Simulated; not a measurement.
Run report: C₂H₂FSi (charge +1), molecular dynamics (part 1 of 4)

C₂H₂FSi, charge +1, computed with UKS PBE0/6-31G.

It belongs to a series of runs on one base structure; here: dynamics from the highest image of the converged band.

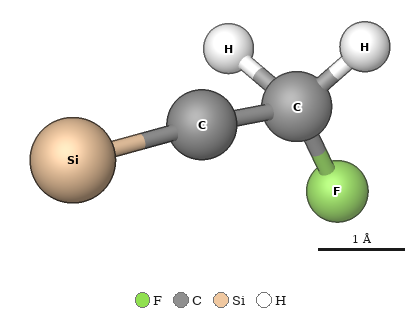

Fig. 1: The input geometry (ball-and-stick view, seen at a tilt). Bond lengths as drawn: C–C 1.38 Å, C–F 1.38 Å, C–H 1.10 to 1.19 Å and C–Si 1.83 Å.

**Input file**
```yaml
crystal:
  periodic: [false, false, false]
  atoms:
    - { symbol: F, position_ang: [1.418339, 0.314029, 0.953739] }
    - { symbol: C, position_ang: [0.147344, 0.401226, 0.412533] }
    - { symbol: C, position_ang: [-0.375733, -0.633272, -0.333216] }
    - { symbol: Si, position_ang: [-0.904976, -2.061311, -1.340539] }
    - { symbol: H, position_ang: [0.190279, 0.880746, -0.677084] }
    - { symbol: H, position_ang: [-0.475242, 1.098583, 0.984558] }
total_charge: 1
magnetization:
  spin_polarized: true
basis:
  gaussian: { orbitals: "6-31G" }
hamiltonian:
  xc: pbe0
md:
  timestep: 0.5
  n_steps: 200
  ensemble: nve
  temperature: 300.0
  initial_velocities: maxwell_boltzmann
  seed: 6902
```

Hardware: 1 thread of Arm Neoverse V1, 24 GiB of memory available, shared host.

Launched with:
```bash
dft run input.yaml --threads 1 --pin off --max-ram 2048MiB --backend cpu --events-out ev --progress --plain --runs-dir out
```

**The program's output**
```
Engine: dft, aarch64-unknown-linux-gnu
Functional definition: PBE0
  parameter a = 0.25
  parameter kappa = 0.804
  parameter beta = 0.06672455060314922
  exchange = (1 - a)*pbe_x(kappa = kappa, mu = beta*pi^2/3) + a*exact_x
  correlation = pbe_c(beta = beta)
577 factors; integrals over basis functions are off by at most 1.6e-4 eV
mean field evaluation 1: about -12665.2026 eV, gradient 4.8e1 eV
mean field evaluation 2: about -12508.3212 eV, gradient 1.5e2 eV
mean field evaluation 4: about -12674.9271 eV, gradient 2.0e1 eV
mean field evaluation 8: about -12677.0860 eV, gradient 6.8e-2 eV
mean field evaluation 16: about -12677.0818 eV, gradient 1.6e-4 eV
mean field evaluation 32: about -12677.0400 eV, gradient 6.9e-1 eV
mean field -12677.09292255 eV, -465.8745720614 hartree, gradient 1.4e-5 eV, S^2 0.231550; 7 other end points of the search recorded, 0 dependent functions left out
the calculation of the forces begins
reference -12677.09294229 eV, -465.8745727871 hartree; 18, 18 occupied and 26, 26 virtual orbitals, 577 factors
md step     0: t =     0.00 fs  T =   300.0 K  F+E_penalty+E_count = -12677.09292255 eV  E_kin = 0.155112 eV  conserved = -12676.93781055 eV  (116 SCF iters)
these checks for a lower state are left out or cut short: starts, cluster_reference, orbital_swaps, neighbouring_geometries, increment
577 factors; integrals over basis functions are off by at most 1.6e-4 eV
mean field -12677.09184335 eV, -465.8745324018 hartree, gradient 1.5e-5 eV, S^2 0.267217; 0 other end points of the search recorded, 0 dependent functions left out
the calculation of the forces begins
reference -12677.09186311 eV, -465.8745331278 hartree; 18, 18 occupied and 26, 26 virtual orbitals, 577 factors
md step     1: t =     0.50 fs  T =   297.9 K  F+E_penalty+E_count = -12677.09184335 eV  E_kin = 0.154037 eV  conserved = -12676.93780602 eV  (45 SCF iters)
[... from here on the SCF iterations and repeated set-up lines of each step are left out, up to the last step ...]
md step     2: t =     1.00 fs  T =   291.7 K  F+E_penalty+E_count = -12677.08859032 eV  E_kin = 0.150810 eV  conserved = -12676.93778003 eV  (42 SCF iters)
md step     3: t =     1.50 fs  T =   282.1 K  F+E_penalty+E_count = -12677.08359856 eV  E_kin = 0.145861 eV  conserved = -12676.93773744 eV  (43 SCF iters)
md step     4: t =     2.00 fs  T =   270.5 K  F+E_penalty+E_count = -12677.07756241 eV  E_kin = 0.139876 eV  conserved = -12676.93768599 eV  (39 SCF iters)
md step     5: t =     2.50 fs  T =   258.5 K  F+E_penalty+E_count = -12677.07131412 eV  E_kin = 0.133679 eV  conserved = -12676.93763466 eV  (38 SCF iters)
md step     6: t =     3.00 fs  T =   247.7 K  F+E_penalty+E_count = -12677.06568517 eV  E_kin = 0.128094 eV  conserved = -12676.93759121 eV  (39 SCF iters)
md step     7: t =     3.50 fs  T =   239.5 K  F+E_penalty+E_count = -12677.06138338 eV  E_kin = 0.123822 eV  conserved = -12676.93756091 eV  (41 SCF iters)
md step     8: t =     4.00 fs  T =   234.7 K  F+E_penalty+E_count = -12677.05891119 eV  E_kin = 0.121366 eV  conserved = -12676.93754543 eV  (41 SCF iters)
md step     9: t =     4.50 fs  T =   234.0 K  F+E_penalty+E_count = -12677.05854180 eV  E_kin = 0.120999 eV  conserved = -12676.93754260 eV  (41 SCF iters)
md step    10: t =     5.00 fs  T =   237.5 K  F+E_penalty+E_count = -12677.06035530 eV  E_kin = 0.122808 eV  conserved = -12676.93754729 eV  (41 SCF iters)
md step    11: t =     5.50 fs  T =   245.2 K  F+E_penalty+E_count = -12677.06432077 eV  E_kin = 0.126768 eV  conserved = -12676.93755288 eV  (65 SCF iters)
md step    12: t =     6.00 fs  T =   256.9 K  F+E_penalty+E_count = -12677.07039791 eV  E_kin = 0.132844 eV  conserved = -12676.93755397 eV  (45 SCF iters)
md step    13: t =     6.50 fs  T =   272.8 K  F+E_penalty+E_count = -12677.07862087 eV  E_kin = 0.141072 eV  conserved = -12676.93754845 eV  (67 SCF iters)
md step    14: t =     7.00 fs  T =   293.2 K  F+E_penalty+E_count = -12677.08913033 eV  E_kin = 0.151592 eV  conserved = -12676.93753859 eV  (43 SCF iters)
md step    15: t =     7.50 fs  T =   318.4 K  F+E_penalty+E_count = -12677.10213417 eV  E_kin = 0.164603 eV  conserved = -12676.93753118 eV  (46 SCF iters)
md step    16: t =     8.00 fs  T =   348.7 K  F+E_penalty+E_count = -12677.11780122 eV  E_kin = 0.180266 eV  conserved = -12676.93753517 eV  (70 SCF iters)
md step    17: t =     8.50 fs  T =   384.0 K  F+E_penalty+E_count = -12677.13612356 eV  E_kin = 0.198565 eV  conserved = -12676.93755814 eV  (70 SCF iters)
md step    18: t =     9.00 fs  T =   423.9 K  F+E_penalty+E_count = -12677.15680073 eV  E_kin = 0.219198 eV  conserved = -12676.93760308 eV  (48 SCF iters)
md step    19: t =     9.50 fs  T =   467.1 K  F+E_penalty+E_count = -12677.17919549 eV  E_kin = 0.241529 eV  conserved = -12676.93766686 eV  (47 SCF iters)
md step    20: t =    10.00 fs  T =   511.8 K  F+E_penalty+E_count = -12677.20238341 eV  E_kin = 0.264642 eV  conserved = -12676.93774127 eV  (48 SCF iters)
md step    21: t =    10.50 fs  T =   556.0 K  F+E_penalty+E_count = -12677.22528043 eV  E_kin = 0.287465 eV  conserved = -12676.93781586 eV  (48 SCF iters)
md step    22: t =    11.00 fs  T =   597.5 K  F+E_penalty+E_count = -12677.24680451 eV  E_kin = 0.308923 eV  conserved = -12676.93788115 eV  (49 SCF iters)
md step    23: t =    11.50 fs  T =   634.6 K  F+E_penalty+E_count = -12677.26602162 eV  E_kin = 0.328091 eV  conserved = -12676.93793063 eV  (49 SCF iters)
md step    24: t =    12.00 fs  T =   665.9 K  F+E_penalty+E_count = -12677.28224322 eV  E_kin = 0.344281 eV  conserved = -12676.93796202 eV  (49 SCF iters)
md step    25: t =    12.50 fs  T =   690.6 K  F+E_penalty+E_count = -12677.29506311 eV  E_kin = 0.357087 eV  conserved = -12676.93797566 eV  (50 SCF iters)
md step    26: t =    13.00 fs  T =   708.6 K  F+E_penalty+E_count = -12677.30434489 eV  E_kin = 0.366370 eV  conserved = -12676.93797463 eV  (47 SCF iters)
md step    27: t =    13.50 fs  T =   719.9 K  F+E_penalty+E_count = -12677.31017050 eV  E_kin = 0.372207 eV  conserved = -12676.93796333 eV  (49 SCF iters)
md step    28: t =    14.00 fs  T =   724.9 K  F+E_penalty+E_count = -12677.31276531 eV  E_kin = 0.374818 eV  conserved = -12676.93794745 eV  (49 SCF iters)
md step    29: t =    14.50 fs  T =   724.3 K  F+E_penalty+E_count = -12677.31240743 eV  E_kin = 0.374475 eV  conserved = -12676.93793280 eV  (48 SCF iters)
md step    30: t =    15.00 fs  T =   718.3 K  F+E_penalty+E_count = -12677.30933578 eV  E_kin = 0.371411 eV  conserved = -12676.93792441 eV  (49 SCF iters)
md step    31: t =    15.50 fs  T =   707.4 K  F+E_penalty+E_count = -12677.30367541 eV  E_kin = 0.365751 eV  conserved = -12676.93792467 eV  (49 SCF iters)
md step    32: t =    16.00 fs  T =   691.4 K  F+E_penalty+E_count = -12677.29540561 eV  E_kin = 0.357474 eV  conserved = -12676.93793191 eV  (49 SCF iters)
md step    33: t =    16.50 fs  T =   670.1 K  F+E_penalty+E_count = -12677.28439056 eV  E_kin = 0.346450 eV  conserved = -12676.93794050 eV  (57 SCF iters)
md step    34: t =    17.00 fs  T =   643.1 K  F+E_penalty+E_count = -12677.27047194 eV  E_kin = 0.332530 eV  conserved = -12676.93794203 eV  (59 SCF iters)
md step    35: t =    17.50 fs  T =   610.5 K  F+E_penalty+E_count = -12677.25360009 eV  E_kin = 0.315671 eV  conserved = -12676.93792865 eV  (59 SCF iters)
md step    36: t =    18.00 fs  T =   572.6 K  F+E_penalty+E_count = -12677.23395857 eV  E_kin = 0.296062 eV  conserved = -12676.93789617 eV  (60 SCF iters)
md step    37: t =    18.50 fs  T =   530.3 K  F+E_penalty+E_count = -12677.21203443 eV  E_kin = 0.274189 eV  conserved = -12676.93784513 eV  (50 SCF iters)
md step    38: t =    19.00 fs  T =   485.1 K  F+E_penalty+E_count = -12677.18860703 eV  E_kin = 0.250825 eV  conserved = -12676.93778189 eV  (60 SCF iters)
md step    39: t =    19.50 fs  T =   438.9 K  F+E_penalty+E_count = -12677.16465094 eV  E_kin = 0.226934 eV  conserved = -12676.93771651 eV  (49 SCF iters)
md step    40: t =    20.00 fs  T =   393.6 K  F+E_penalty+E_count = -12677.14118195 eV  E_kin = 0.203523 eV  conserved = -12676.93765943 eV  (49 SCF iters)
md step    41: t =    20.50 fs  T =   351.0 K  F+E_penalty+E_count = -12677.11909334 eV  E_kin = 0.181475 eV  conserved = -12676.93761862 eV  (49 SCF iters)
md step    42: t =    21.00 fs  T =   312.2 K  F+E_penalty+E_count = -12677.09902921 eV  E_kin = 0.161432 eV  conserved = -12676.93759754 eV  (59 SCF iters)
md step    43: t =    21.50 fs  T =   278.0 K  F+E_penalty+E_count = -12677.08132842 eV  E_kin = 0.143734 eV  conserved = -12676.93759446 eV  (57 SCF iters)
md step    44: t =    22.00 fs  T =   248.4 K  F+E_penalty+E_count = -12677.06604896 eV  E_kin = 0.128445 eV  conserved = -12676.93760347 eV  (110 SCF iters)
md step    45: t =    22.50 fs  T =   223.3 K  F+E_penalty+E_count = -12677.05305884 eV  E_kin = 0.115442 eV  conserved = -12676.93761648 eV  (60 SCF iters)
md step    46: t =    23.00 fs  T =   202.2 K  F+E_penalty+E_count = -12677.04216300 eV  E_kin = 0.104538 eV  conserved = -12676.93762531 eV  (77 SCF iters)
md step    47: t =    23.50 fs  T =   184.9 K  F+E_penalty+E_count = -12677.03322970 eV  E_kin = 0.095605 eV  conserved = -12676.93762440 eV  (45 SCF iters)
md step    48: t =    24.00 fs  T =   171.5 K  F+E_penalty+E_count = -12677.02627850 eV  E_kin = 0.088666 eV  conserved = -12676.93761219 eV  (76 SCF iters)
md step    49: t =    24.50 fs  T =   162.3 K  F+E_penalty+E_count = -12677.02150433 eV  E_kin = 0.083912 eV  conserved = -12676.93759197 eV  (43 SCF iters)
md step    50: t =    25.00 fs  T =   157.9 K  F+E_penalty+E_count = -12677.01922640 eV  E_kin = 0.081655 eV  conserved = -12676.93757094 eV  (44 SCF iters)
md step    51: t =    25.50 fs  T =   159.0 K  F+E_penalty+E_count = -12677.01977571 eV  E_kin = 0.082218 eV  conserved = -12676.93755786 eV  (44 SCF iters)
md step    52: t =    26.00 fs  T =   165.9 K  F+E_penalty+E_count = -12677.02335786 eV  E_kin = 0.085798 eV  conserved = -12676.93755998 eV  (58 SCF iters)
md step    53: t =    26.50 fs  T =   178.6 K  F+E_penalty+E_count = -12677.02994084 eV  E_kin = 0.092361 eV  conserved = -12676.93758004 eV  (87 SCF iters)
md step    54: t =    27.00 fs  T =   196.5 K  F+E_penalty+E_count = -12677.03921221 eV  E_kin = 0.101597 eV  conserved = -12676.93761502 eV  (77 SCF iters)
md step    55: t =    27.50 fs  T =   218.5 K  F+E_penalty+E_count = -12677.05062420 eV  E_kin = 0.112967 eV  conserved = -12676.93765763 eV  (48 SCF iters)
md step    56: t =    28.00 fs  T =   243.3 K  F+E_penalty+E_count = -12677.06350919 eV  E_kin = 0.125811 eV  conserved = -12676.93769840 eV  (59 SCF iters)
md step    57: t =    28.50 fs  T =   269.8 K  F+E_penalty+E_count = -12677.07722597 eV  E_kin = 0.139497 eV  conserved = -12676.93772915 eV  (50 SCF iters)
md step    58: t =    29.00 fs  T =   297.0 K  F+E_penalty+E_count = -12677.09128762 eV  E_kin = 0.153542 eV  conserved = -12676.93774522 eV  (62 SCF iters)
md step    59: t =    29.50 fs  T =   324.3 K  F+E_penalty+E_count = -12677.10543543 eV  E_kin = 0.167689 eV  conserved = -12676.93774633 eV  (60 SCF iters)
md step    60: t =    30.00 fs  T =   351.8 K  F+E_penalty+E_count = -12677.11964422 eV  E_kin = 0.181908 eV  conserved = -12676.93773622 eV  (59 SCF iters)
md step    61: t =    30.50 fs  T =   379.7 K  F+E_penalty+E_count = -12677.13406360 eV  E_kin = 0.196342 eV  conserved = -12676.93772150 eV  (59 SCF iters)
md step    62: t =    31.00 fs  T =   408.5 K  F+E_penalty+E_count = -12677.14891489 eV  E_kin = 0.211205 eV  conserved = -12676.93770976 eV  (58 SCF iters)
md step    63: t =    31.50 fs  T =   438.4 K  F+E_penalty+E_count = -12677.16437240 eV  E_kin = 0.226665 eV  conserved = -12676.93770766 eV  (58 SCF iters)
md step    64: t =    32.00 fs  T =   469.5 K  F+E_penalty+E_count = -12677.18046110 eV  E_kin = 0.242742 eV  conserved = -12676.93771882 eV  (58 SCF iters)
md step    65: t =    32.50 fs  T =   501.4 K  F+E_penalty+E_count = -12677.19700097 eV  E_kin = 0.259258 eV  conserved = -12676.93774268 eV  (60 SCF iters)
md step    66: t =    33.00 fs  T =   533.5 K  F+E_penalty+E_count = -12677.21361617 eV  E_kin = 0.275841 eV  conserved = -12676.93777477 eV  (60 SCF iters)
md step    67: t =    33.50 fs  T =   564.8 K  F+E_penalty+E_count = -12677.22980619 eV  E_kin = 0.291998 eV  conserved = -12676.93780783 eV  (60 SCF iters)
md step    68: t =    34.00 fs  T =   594.2 K  F+E_penalty+E_count = -12677.24505702 eV  E_kin = 0.307222 eV  conserved = -12676.93783496 eV  (61 SCF iters)
md step    69: t =    34.50 fs  T =   621.0 K  F+E_penalty+E_count = -12677.25895028 eV  E_kin = 0.321099 eV  conserved = -12676.93785144 eV  (59 SCF iters)
md step    70: t =    35.00 fs  T =   644.8 K  F+E_penalty+E_count = -12677.27123344 eV  E_kin = 0.333376 eV  conserved = -12676.93785704 eV  (61 SCF iters)
md step    71: t =    35.50 fs  T =   665.3 K  F+E_penalty+E_count = -12677.28182391 eV  E_kin = 0.343968 eV  conserved = -12676.93785558 eV  (61 SCF iters)
md step    72: t =    36.00 fs  T =   682.5 K  F+E_penalty+E_count = -12677.29074978 eV  E_kin = 0.352896 eV  conserved = -12676.93785356 eV  (60 SCF iters)
md step    73: t =    36.50 fs  T =   696.6 K  F+E_penalty+E_count = -12677.29805109 eV  E_kin = 0.360194 eV  conserved = -12676.93785713 eV  (59 SCF iters)
md step    74: t =    37.00 fs  T =   707.5 K  F+E_penalty+E_count = -12677.30368320 eV  E_kin = 0.365813 eV  conserved = -12676.93787012 eV  (61 SCF iters)
md step    75: t =    37.50 fs  T =   714.8 K  F+E_penalty+E_count = -12677.30745728 eV  E_kin = 0.369565 eV  conserved = -12676.93789243 eV  (48 SCF iters)
md step    76: t =    38.00 fs  T =   717.8 K  F+E_penalty+E_count = -12677.30903895 eV  E_kin = 0.371118 eV  conserved = -12676.93792046 eV  (50 SCF iters)
md step    77: t =    38.50 fs  T =   715.7 K  F+E_penalty+E_count = -12677.30800232 eV  E_kin = 0.370054 eV  conserved = -12676.93794814 eV  (49 SCF iters)
md step    78: t =    39.00 fs  T =   707.8 K  F+E_penalty+E_count = -12677.30392164 eV  E_kin = 0.365953 eV  conserved = -12676.93796882 eV  (50 SCF iters)
md step    79: t =    39.50 fs  T =   693.4 K  F+E_penalty+E_count = -12677.29647494 eV  E_kin = 0.358498 eV  conserved = -12676.93797658 eV  (48 SCF iters)
md step    80: t =    40.00 fs  T =   672.2 K  F+E_penalty+E_count = -12677.28553763 eV  E_kin = 0.347570 eV  conserved = -12676.93796719 eV  (49 SCF iters)
md step    81: t =    40.50 fs  T =   644.6 K  F+E_penalty+E_count = -12677.27124878 eV  E_kin = 0.333309 eV  conserved = -12676.93793936 eV  (48 SCF iters)
md step    82: t =    41.00 fs  T =   611.4 K  F+E_penalty+E_count = -12677.25403438 eV  E_kin = 0.316140 eV  conserved = -12676.93789474 eV  (49 SCF iters)
md step    83: t =    41.50 fs  T =   573.9 K  F+E_penalty+E_count = -12677.23457931 eV  E_kin = 0.296740 eV  conserved = -12676.93783885 eV  (130 SCF iters)
md step    84: t =    42.00 fs  T =   533.7 K  F+E_penalty+E_count = -12677.21374246 eV  E_kin = 0.275963 eV  conserved = -12676.93777993 eV  (48 SCF iters)
md step    85: t =    42.50 fs  T =   492.6 K  F+E_penalty+E_count = -12677.19242872 eV  E_kin = 0.254702 eV  conserved = -12676.93772720 eV  (48 SCF iters)
md step    86: t =    43.00 fs  T =   452.1 K  F+E_penalty+E_count = -12677.17144767 eV  E_kin = 0.233760 eV  conserved = -12676.93768799 eV  (77 SCF iters)
md step    87: t =    43.50 fs  T =   413.4 K  F+E_penalty+E_count = -12677.15140224 eV  E_kin = 0.213737 eV  conserved = -12676.93766498 eV  (74 SCF iters)
md step    88: t =    44.00 fs  T =   377.1 K  F+E_penalty+E_count = -12677.13264663 eV  E_kin = 0.194991 eV  conserved = -12676.93765554 eV  (74 SCF iters)
md step    89: t =    44.50 fs  T =   343.6 K  F+E_penalty+E_count = -12677.11532731 eV  E_kin = 0.177674 eV  conserved = -12676.93765284 eV  (74 SCF iters)
md step    90: t =    45.00 fs  T =   313.0 K  F+E_penalty+E_count = -12677.09948924 eV  E_kin = 0.161841 eV  conserved = -12676.93764843 eV  (72 SCF iters)
md step    91: t =    45.50 fs  T =   285.4 K  F+E_penalty+E_count = -12677.08520434 eV  E_kin = 0.147568 eV  conserved = -12676.93763603 eV  (73 SCF iters)
md step    92: t =    46.00 fs  T =   261.2 K  F+E_penalty+E_count = -12677.07266984 eV  E_kin = 0.135056 eV  conserved = -12676.93761346 eV  (42 SCF iters)
md step    93: t =    46.50 fs  T =   241.1 K  F+E_penalty+E_count = -12677.06224124 eV  E_kin = 0.124657 eV  conserved = -12676.93758380 eV  (42 SCF iters)
md step    94: t =    47.00 fs  T =   226.0 K  F+E_penalty+E_count = -12677.05438574 eV  E_kin = 0.116832 eV  conserved = -12676.93755395 eV  (40 SCF iters)
md step    95: t =    47.50 fs  T =   216.7 K  F+E_penalty+E_count = -12677.04957233 eV  E_kin = 0.112039 eV  conserved = -12676.93753303 eV  (41 SCF iters)
md step    96: t =    48.00 fs  T =   213.9 K  F+E_penalty+E_count = -12677.04813038 eV  E_kin = 0.110601 eV  conserved = -12676.93752898 eV  (39 SCF iters)
md step    97: t =    48.50 fs  T =   217.7 K  F+E_penalty+E_count = -12677.05012302 eV  E_kin = 0.112576 eV  conserved = -12676.93754672 eV  (41 SCF iters)
md step    98: t =    49.00 fs  T =   227.6 K  F+E_penalty+E_count = -12677.05527382 eV  E_kin = 0.117688 eV  conserved = -12676.93758543 eV  (40 SCF iters)
md step    99: t =    49.50 fs  T =   242.4 K  F+E_penalty+E_count = -12677.06297735 eV  E_kin = 0.125338 eV  conserved = -12676.93763908 eV  (40 SCF iters)
md step   100: t =    50.00 fs  T =   260.5 K  F+E_penalty+E_count = -12677.07239461 eV  E_kin = 0.134697 eV  conserved = -12676.93769755 eV  (44 SCF iters)
md step   101: t =    50.50 fs  T =   280.2 K  F+E_penalty+E_count = -12677.08261232 eV  E_kin = 0.144863 eV  conserved = -12676.93774915 eV  (43 SCF iters)
md step   102: t =    51.00 fs  T =   299.9 K  F+E_penalty+E_count = -12677.09282400 eV  E_kin = 0.155040 eV  conserved = -12676.93778434 eV  (43 SCF iters)
md step   103: t =    51.50 fs  T =   318.5 K  F+E_penalty+E_count = -12677.10248082 eV  E_kin = 0.164683 eV  conserved = -12676.93779794 eV  (69 SCF iters)
md step   104: t =    52.00 fs  T =   335.7 K  F+E_penalty+E_count = -12677.11137164 eV  E_kin = 0.173581 eV  conserved = -12676.93779093 eV  (69 SCF iters)
md step   105: t =    52.50 fs  T =   351.7 K  F+E_penalty+E_count = -12677.11960988 eV  E_kin = 0.181840 eV  conserved = -12676.93776951 eV  (69 SCF iters)
md step   106: t =    53.00 fs  T =   367.1 K  F+E_penalty+E_count = -12677.12753748 eV  E_kin = 0.189794 eV  conserved = -12676.93774300 eV  (68 SCF iters)
md step   107: t =    53.50 fs  T =   382.7 K  F+E_penalty+E_count = -12677.13558049 eV  E_kin = 0.197860 eV  conserved = -12676.93772068 eV  (68 SCF iters)
md step   108: t =    54.00 fs  T =   399.2 K  F+E_penalty+E_count = -12677.14410543 eV  E_kin = 0.206397 eV  conserved = -12676.93770890 eV  (68 SCF iters)
md step   109: t =    54.50 fs  T =   417.0 K  F+E_penalty+E_count = -12677.15331911 eV  E_kin = 0.215609 eV  conserved = -12676.93770988 eV  (68 SCF iters)
```

The PBE0/6-31G dynamics run behind this (6 atoms in its input) took 11 min of wall time on one thread of Arm Neoverse V1. The machine was shared with other jobs. The program was a development build.
